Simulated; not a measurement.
**Geometry relaxation, with input and output: BSiH₄ClF₂ (part 2 of 2)**

BSiH₄ClF₂; RKS B3LYP-D4/6-31G*. It belongs to a series of runs on one base structure; here: end point B relaxed.

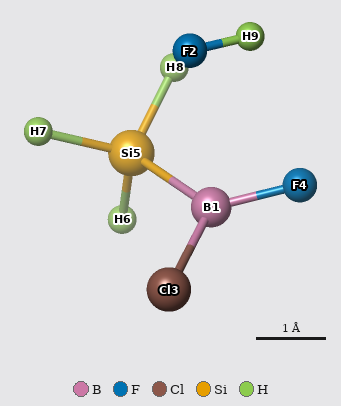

Fig. 1: The geometry at step 11 of the log (ball-and-stick view, seen at an oblique angle; atoms are numbered from 1 in the order of the input).

Trajectory as extended XYZ, continued
```
9
Properties=species:S:1:pos:R:3:forces:R:3 step=6 energy=-26577.70663
B     0.0778   -0.5185   -0.3130    0.0050  -0.0130  -0.0370
F     0.7728    0.2369    2.0237   -0.0675  -0.0281   0.0306
Cl    1.2410    0.3214   -1.3549   -0.0130  -0.0157   0.0172
F    -1.0983    0.0699   -0.1339    0.0299   0.0023   0.0426
Si    0.4379   -2.3616    0.4530   -0.0029   0.0118  -0.0316
H     0.0201   -3.4153   -0.5163    0.0043   0.0064   0.0123
H     1.8732   -2.5525    0.7766    0.0023   0.0090  -0.0016
H    -0.3657   -2.5466    1.6961   -0.0056  -0.0200   0.0046
H    -0.0540    0.0446    2.4261    0.0474   0.0475  -0.0371
9
Properties=species:S:1:pos:R:3:forces:R:3 step=7 energy=-26577.71448
B     0.0790   -0.5296   -0.3042    0.0309   0.0326   0.0533
F     0.7856    0.2231    2.0690    0.2439  -0.0040  -0.0924
Cl    1.2069    0.2836   -1.3986    0.0227   0.0026  -0.0321
F    -1.0595    0.1019   -0.0456   -0.0423   0.0067   0.0239
Si    0.4388   -2.3745    0.4463   -0.0101  -0.0999   0.0022
H     0.0593   -3.4148   -0.5525    0.0069   0.0050  -0.0076
H     1.8701   -2.5562    0.7931    0.0076   0.0260  -0.0089
H    -0.3854   -2.6084    1.6667   -0.0037   0.0205  -0.0046
H    -0.0903    0.1532    2.3833   -0.2559   0.0105   0.0664
9
Properties=species:S:1:pos:R:3:forces:R:3 step=8 energy=-26577.71497
B     0.0797   -0.5291   -0.3020    0.0339   0.0261   0.0497
F     0.7859    0.2216    2.0677    0.2431  -0.0041  -0.0884
Cl    1.2062    0.2833   -1.3985    0.0208   0.0024  -0.0303
F    -1.0579    0.1032   -0.0409   -0.0440   0.0090   0.0238
Si    0.4389   -2.3751    0.4469   -0.0106  -0.0954  -0.0010
H     0.0598   -3.4147   -0.5528    0.0071   0.0059  -0.0065
H     1.8702   -2.5563    0.7937    0.0073   0.0245  -0.0082
H    -0.3859   -2.6092    1.6669   -0.0030   0.0191  -0.0044
H    -0.0923    0.1547    2.3763   -0.2546   0.0125   0.0653
9
Properties=species:S:1:pos:R:3:forces:R:3 step=9 energy=-26577.68086 accepted=F
B     0.0920   -0.5285   -0.2568    0.0529  -0.1067  -0.0473
F     0.8052    0.1429    2.0791   -1.9220   0.3146   0.3302
Cl    1.1832    0.2744   -1.3994   -0.0380   0.0114   0.0359
F    -1.0285    0.1192    0.0583    0.0071   0.0473   0.0240
Si    0.4433   -2.3975    0.4483   -0.0397   0.0348   0.0184
H     0.0748   -3.4194   -0.5750    0.0159   0.0188   0.0175
H     1.8755   -2.5636    0.8004    0.0016  -0.0124  -0.0150
H    -0.3891   -2.6323    1.6622    0.0037  -0.0399  -0.0276
H    -0.1518    0.2832    2.2403    1.9185  -0.2678  -0.3362
9
Properties=species:S:1:pos:R:3:forces:R:3 step=10 energy=-26577.72136
B     0.0897   -0.5300   -0.2759    0.0047  -0.0407   0.0005
F     0.7827    0.2028    2.0668    0.0838  -0.0061  -0.0014
Cl    1.1969    0.2703   -1.4023    0.0021   0.0141   0.0008
F    -1.0373    0.1126    0.0137   -0.0225   0.0286   0.0140
Si    0.4397   -2.3901    0.4461   -0.0108  -0.0247   0.0042
H     0.0679   -3.4179   -0.5682    0.0071   0.0087  -0.0046
H     1.8722   -2.5627    0.7921    0.0098  -0.0011   0.0017
H    -0.3893   -2.6309    1.6611    0.0025  -0.0045  -0.0055
H    -0.1179    0.2242    2.3240   -0.0767   0.0258  -0.0096
9
Properties=species:S:1:pos:R:3:forces:R:3 step=11 energy=-26577.72303
B     0.0879   -0.5364   -0.2606    0.0434  -0.0259   0.0377
F     0.7893    0.1789    2.0731   -0.5200   0.0778   0.1352
Cl    1.1902    0.2685   -1.3899   -0.0362   0.0021   0.0057
F    -1.0261    0.1189    0.0600   -0.0081   0.0176  -0.0185
Si    0.4392   -2.4029    0.4467   -0.0282  -0.0052  -0.0139
H     0.0774   -3.4207   -0.5810    0.0069   0.0001  -0.0011
H     1.8728   -2.5681    0.7928    0.0060  -0.0034   0.0026
H    -0.3926   -2.6559    1.6567    0.0048  -0.0111  -0.0118
H    -0.1336    0.2960    2.2596    0.5314  -0.0522  -0.1358
9
Properties=species:S:1:pos:R:3:forces:R:3 step=12 energy=-26577.72703
B     0.0755   -0.5531   -0.2369   -0.1373   0.1744  -0.0507
F     0.8273    0.1754    2.1098    0.0183  -0.0057  -0.0259
Cl    1.1361    0.2749   -1.3926   -0.0295  -0.0691   0.0642
F    -1.0330    0.1098    0.1143    0.1793  -0.1018   0.0117
Si    0.4292   -2.4275    0.4415    0.0317  -0.1331  -0.1893
H     0.1474   -3.4359   -0.6387    0.0462   0.1699   0.1727
H     1.8456   -2.5620    0.8643    0.0103  -0.0166  -0.0282
H    -0.4493   -2.7212    1.6004   -0.0659  -0.0320   0.0544
H    -0.0742    0.4178    2.1953   -0.0531   0.0139  -0.0089
9
Properties=species:S:1:pos:R:3:forces:R:3 step=13 energy=-26577.73168
B     0.0824   -0.5659   -0.2269    0.0328   0.0022   0.0900
F     0.8058    0.2343    2.1526   -0.0669  -0.0053  -0.0126
Cl    1.1256    0.2444   -1.3978    0.0421   0.0179  -0.0618
F    -0.9940    0.1134    0.1715   -0.0698   0.0340   0.0124
Si    0.4333   -2.4471    0.4337    0.0155  -0.0057   0.0067
H     0.1461   -3.4158   -0.6618   -0.0024  -0.0177   0.0130
H     1.8540   -2.6000    0.8394   -0.0120   0.0065  -0.0115
H    -0.4470   -2.7608    1.5921    0.0008  -0.0101  -0.0112
H    -0.1018    0.4758    2.1546    0.0600  -0.0218  -0.0249
9
Properties=species:S:1:pos:R:3:forces:R:3 step=14 energy=-26577.72792 accepted=F
B     0.1045   -0.5440   -0.1947   -0.0546  -0.2319  -0.1796
F     0.7883    0.2104    2.1633   -0.1710   0.0534  -0.0415
Cl    1.1183    0.2299   -1.4173    0.0634   0.0662   0.0297
F    -0.9891    0.1233    0.1753   -0.0414   0.1293   0.1122
Si    0.4384   -2.4385    0.4413    0.0530   0.0609   0.1464
H     0.1362   -3.3970   -0.6523   -0.0274  -0.0382  -0.0857
H     1.8628   -2.6078    0.8264   -0.0085  -0.0041   0.0155
H    -0.4385   -2.7661    1.6003    0.0305   0.0124  -0.0160
H    -0.1163    0.4679    2.1152    0.1562  -0.0480   0.0189
9
Properties=species:S:1:pos:R:3:forces:R:3 step=15 energy=-26577.73340
B     0.0861   -0.5578   -0.2162    0.0068  -0.0219   0.0191
F     0.8006    0.2164    2.1416   -0.0194  -0.0013  -0.0032
Cl    1.1265    0.2463   -1.3970    0.0208   0.0097  -0.0167
F    -0.9942    0.1211    0.1760   -0.0345   0.0282   0.0135
Si    0.4338   -2.4429    0.4379    0.0096  -0.0148  -0.0032
H     0.1446   -3.4148   -0.6550   -0.0002   0.0051   0.0046
H     1.8554   -2.5965    0.8382   -0.0023   0.0040  -0.0010
H    -0.4449   -2.7636    1.5950    0.0010   0.0012   0.0024
H    -0.1032    0.4701    2.1369    0.0182  -0.0102  -0.0154
9
Properties=species:S:1:pos:R:3:forces:R:3 step=16 energy=-26577.73384
B     0.0852   -0.5567   -0.2099    0.0062  -0.0028   0.0092
F     0.7979    0.2113    2.1453   -0.0139  -0.0016  -0.0075
Cl    1.1298    0.2470   -1.3892   -0.0069  -0.0037   0.0041
F    -0.9940    0.1265    0.1839    0.0063   0.0048   0.0021
Si    0.4335   -2.4435    0.4415    0.0006   0.0108  -0.0124
H     0.1400   -3.4093   -0.6547   -0.0001  -0.0083  -0.0007
H     1.8570   -2.5945    0.8341    0.0026  -0.0010   0.0016
H    -0.4401   -2.7688    1.6008   -0.0009   0.0031   0.0031
H    -0.1046    0.4663    2.1057    0.0061  -0.0013   0.0004
```

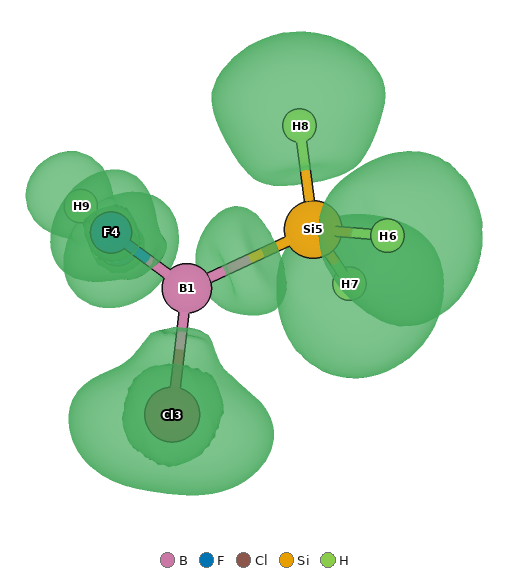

Fig. 2: Isosurface of the ELF at 0.75 (green), seen at an oblique angle. Only the valence region is drawn (cores and ρ < 0.01 e/Å³ removed). Values along some short contacts: B1···F2 (2.58 Å): the ELF is only about 0.05 between them.

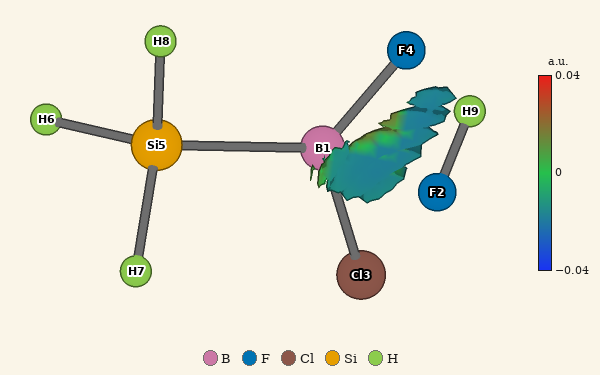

Fig. 3: Non-covalent interaction (NCI) plot: the surface where the reduced density gradient is 0.4, for densities under 0.05 a.u., coloured by sign(λ₂)ρ; seen from the side. H9···F4 (2.1 Å): a hydrogen bond (blue, attractive).

The run was set up as follows.

Input
```yaml
crystal:
  periodic: [false, false, false]
  atoms:
    - { symbol: B, position_ang: [0.076474, -0.495767, -0.346724] }
    - { symbol: F, position_ang: [0.673363, 0.213454, 1.998519] }
    - { symbol: Cl, position_ang: [1.28747, 0.323488, -1.349135] }
    - { symbol: F, position_ang: [-1.120517, 0.067084, -0.267755] }
    - { symbol: Si, position_ang: [0.430753, -2.253278, 0.481855] }
    - { symbol: H, position_ang: [-0.050862, -3.371427, -0.376597] }
    - { symbol: H, position_ang: [1.868678, -2.454291, 0.78596] }
    - { symbol: H, position_ang: [-0.332104, -2.3517, 1.768343] }
    - { symbol: H, position_ang: [0.071344, -0.399264, 2.362935] }
basis:
  gaussian: { orbitals: "6-31G*" }
hamiltonian:
  xc: b3lyp
  dispersion: d4
relax:
  f_tol: 0.03
  max_steps: 50
output:
  orbitals: {}
```

Command:
```bash
dft run input.yaml --threads 2 --pin off --max-ram 3072MiB --backend cpu --events-out ev --progress --plain --runs-dir out
```

Results in brief

```csv
quantity,value
outcome,converged
total energy,−26577.7341 eV
mean-field energy,−26577.4343 eV
largest force (length of the vector) at the end,0.016 eV/Å
hardware,"2 threads of Intel Xeon @ 2.50GHz (Skylake/Cascade Lake), 32 GiB of memory available, shared host"
wall time,57 s (CPU time 1.8 min)
peak memory,0.2 GiB
```
